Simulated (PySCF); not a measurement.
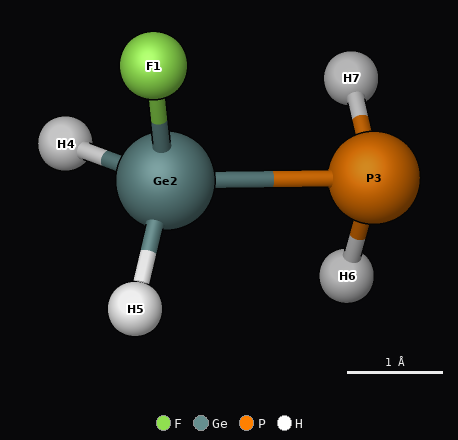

Fig. 1: The structure (ball-and-stick view, seen at a tilt; atoms are numbered from 1 in the order of the input). Sticks mark near contacts.

**Run report: GePH₄F, core-level calculation**

The run: core-level calculation of GePH₄F, SMILES [F][GeH2][PH2]. Method and program: delta-SCF UKS SCAN, pcX-2 on the ionised atom, pcseg-1 elsewhere, spin-free X2C (PySCF 2.14.0).

Figures and captions count atoms from 1; the log counts them from 0 in places.

## The input
```
{"job": {"kind": "xps"}, "charge": 0, "multiplicity": 1}
F     -1.453105     1.563188    -0.160475
Ge    -0.663645     0.010727    -0.025330
P      1.556744     0.431759     0.483257
H     -0.907815    -0.691357    -1.373162
H     -1.345698    -0.727093     1.140163
H      1.840172    -0.971939     0.494272
H      1.933808     0.577220    -0.887269
```

The first line tells a small driver script what to run in PySCF; the rest is the geometry in Å.

Command:
```bash
OMP_NUM_THREADS=1 python <driver script> task.json out
```

## Output
```
ground state, core basis on atom 0 (F), 110 functions
  cycle   1  E = -2538.35061493  |g| = 7.01e-01
  cycle   2  E = -2537.94544568  |g| = 1.73e+00
  cycle   3  E = -2538.42767455  |g| = 1.01e-01
  cycle   4  E = -2538.42938133  |g| = 6.67e-02
  cycle   5  E = -2538.43072266  |g| = 1.59e-02
  cycle   6  E = -2538.43079183  |g| = 3.55e-03
  cycle   7  E = -2538.43079510  |g| = 6.87e-04
  cycle   8  E = -2538.43079707  |g| = 2.43e-04
  E(ground) = -2538.58097050 Eh
hole in F 1s of atom 0
  cycle   1  E = -2512.11183429  |g| = 2.59e+00
  cycle   2  E = -2512.05454780  |g| = 2.13e+00
  cycle   3  E = -2512.98595718  |g| = 2.91e-01
  cycle   4  E = -2512.99828334  |g| = 1.70e-01
  cycle   5  E = -2513.02115463  |g| = 3.10e-02
  cycle   6  E = -2513.02184367  |g| = 1.13e-02
  cycle   7  E = -2513.02194273  |g| = 2.36e-03
  cycle   8  E = -2513.02194799  |g| = 8.20e-04
  cycle   9  E = -2513.02194705  |g| = 2.27e-04
  E(ion) = -2513.17983807 Eh   <S^2> = 0.7569   hole on atom = 1.000   binding energy = 691.200 eV
ground state, core basis on atom 2 (P), 121 functions
  cycle   1  E = -2538.49900652  |g| = 3.48e-01
  cycle   2  E = -2538.49632659  |g| = 1.48e-01
  cycle   3  E = -2538.49219956  |g| = 2.16e-01
  cycle   4  E = -2538.50015995  |g| = 1.19e-02
  cycle   5  E = -2538.50020594  |g| = 3.81e-03
  cycle   6  E = -2538.50020823  |g| = 4.47e-04
  E(ground) = -2538.61725145 Eh
hole in P 1s of atom 2
  cycle   1  E = -2458.32348275  |g| = 4.72e+00
  cycle   2  E = -2458.18718843  |g| = 2.29e+00
  cycle   3  E = -2458.57187835  |g| = 1.21e+00
  cycle   4  E = -2459.40095807  |g| = 4.27e-01
  cycle   5  E = -2459.44782326  |g| = 2.48e-01
  cycle   6  E = -2459.47224836  |g| = 6.36e-02
  cycle   7  E = -2459.47386285  |g| = 1.91e-02
  cycle   8  E = -2459.47407160  |g| = 3.92e-03
  cycle   9  E = -2459.47407731  |g| = 1.52e-03
  cycle  10  E = -2459.47407956  |g| = 3.15e-04
  E(ion) = -2459.59189933 Eh   <S^2> = 0.7519   hole on atom = 1.000   binding energy = 2150.389 eV
hole in P 2p of atom 2
  cycle   1  E = -2533.06129026  |g| = 1.38e+00
  cycle   2  E = -2532.92389738  |g| = 1.20e+00
  cycle   3  E = -2533.38754267  |g| = 3.52e-01
  cycle   4  E = -2533.43837289  |g| = 2.00e-01
  cycle   5  E = -2533.44846018  |g| = 7.76e-02
  cycle   6  E = -2533.45151214  |g| = 1.51e-02
  cycle   7  E = -2533.45161972  |g| = 5.74e-03
  cycle   8  E = -2533.45163913  |g| = 1.04e-03
  cycle   9  E = -2533.45164355  |g| = 6.90e-04
  cycle  10  E = -2533.45164242  |g| = 2.16e-04
  E(ion) = -2533.57927245 Eh   <S^2> = 0.7535   hole on atom = 1.002   binding energy = 137.090 eV
  2p3/2 = 136.856 eV   2p1/2 = 137.747 eV
```

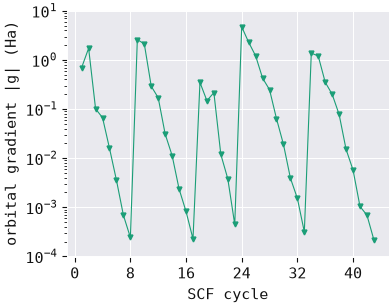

Fig. 2: Convergence of the self-consistent field: orbital gradient |g| against the SCF cycle. All cycles printed in the log are drawn one after another.

## Summary

```csv
quantity,value
outcome,converged
hardware,"1 CPU thread, shared host"
wall time,6.7 s
peak memory,0.42 GiB
```

Hardware: one thread of Arm Neoverse V2. The machine was shared with other jobs.
